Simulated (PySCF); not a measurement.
**Pr³⁺: atomic calculation**

- system: Pr³⁺, configuration 1s2 2s2 2p6 3s2 3p6 3d10 4s2 4p6 4d10 4f2 5s2 5p6, multiplicity 3.
- method: unrestricted r2SCAN0, x2c-TZVPPall, spin-free X2C-1e, Gaussian nucleus (PySCF)

## Input
```python
from pyscf import gto, scf, dft, mp, cc
import basis_set_exchange as bse
mol = gto.M(atom="Pr 0 0 0", charge=3, spin=2, symmetry="D2h",
            basis=gto.basis.parse(bse.get_basis("x2c-TZVPPall", elements=["Pr"], fmt="nwchem")),
            nucmod="G")
mf = dft.UKS(mol, xc="HYB_MGGA_XC_R2SCAN0").sfx2c1e()
mf.irrep_nelec = {'Ag': (9, 9), 'B1g': (2, 2), 'B2g': (2, 2), 'B3g': (2, 2), 'B1u': (4, 4), 'B2u': (6, 4), 'B3u': (4, 4)}
mf.kernel()
```

The script is an equivalent of what the driver set up; the driver started from orbitals of its own, so the log can be shorter than this script's would be, and it computed the properties (radii, ⟨L²⟩, response) afterwards. It held the occupations shell by shell, which the script's counts by irreducible representation don't always enforce.

Hardware: 1 CPU thread, shared host.

## Output (extracts)
```
damping factor = 0
level_shift factor = 0
DIIS = <class 'pyscf.scf.diis.CDIIS'>
diis_start_cycle = 1
diis_space = 10
diis_damp = 0
SCF conv_tol = 1e-09
SCF conv_tol_grad = None
number electrons alpha = 29  beta = 27
XC functionals = HYB_MGGA_XC_R2SCAN0
    M. Bursch, H. Neugebauer, S. Ehlert, and S. Grimme.,  J. Chem. Phys. 156, 134105 (2022)
cycle= 1 E= -9235.09417141327  delta_E= -0.0103  |g|= 0.0338  |ddm|= 0.161
cycle= 2 E= -9235.09431186112  delta_E= -0.00014  |g|= 0.00732  |ddm|= 0.0212
cycle= 3 E= -9235.09431882181  delta_E= -6.96e-06  |g|= 0.0019  |ddm|= 0.00345
cycle= 4 E= -9235.09431945028  delta_E= -6.28e-07  |g|= 0.000513  |ddm|= 0.00197
cycle= 5 E= -9235.09431955088  delta_E= -1.01e-07  |g|= 6.1e-05  |ddm|= 0.000468
cycle= 6 E= -9235.09431955355  delta_E= -2.66e-09  |g|= 7.27e-06  |ddm|= 8.83e-05
cycle= 7 E= -9235.09431955358  delta_E= -3.09e-11  |g|= 1.31e-06  |ddm|= 1.05e-05
converged SCF energy = -9235.09431955358  <S^2> = 2.0014765  2S+1 = 3.0009842
```

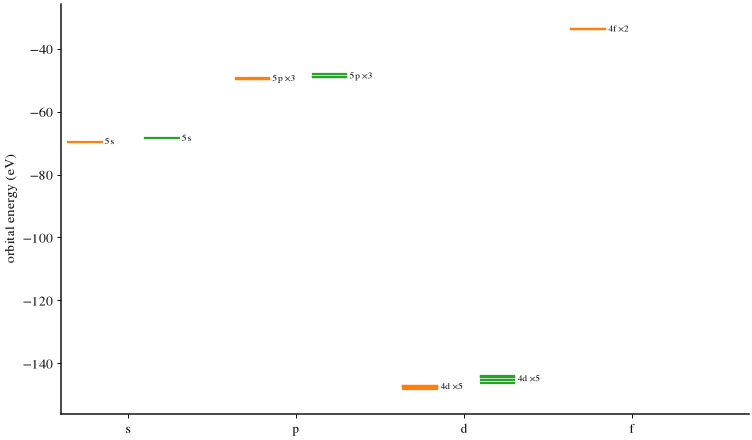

Figure 1. Orbital energies of the mean field, from the top down to −148.0 eV, by angular momentum, α spin at the left of each column and β at the right; ×n counts the orbitals under one label. The highest filled orbital is 4f α at −33.7 eV, the lowest empty one f α at −27.1 eV.

## Key numbers

- outcome: converged
- total energy: −9235.0943 hartree
- ⟨S²⟩: 2.001
- ⟨L²⟩: 24.01
- SCF iterations: 7
- CPU time: 4.5 s (integrals apart)

## Remarks

⟨L²⟩ departs from that of the intended term, so the determinant mixes terms.
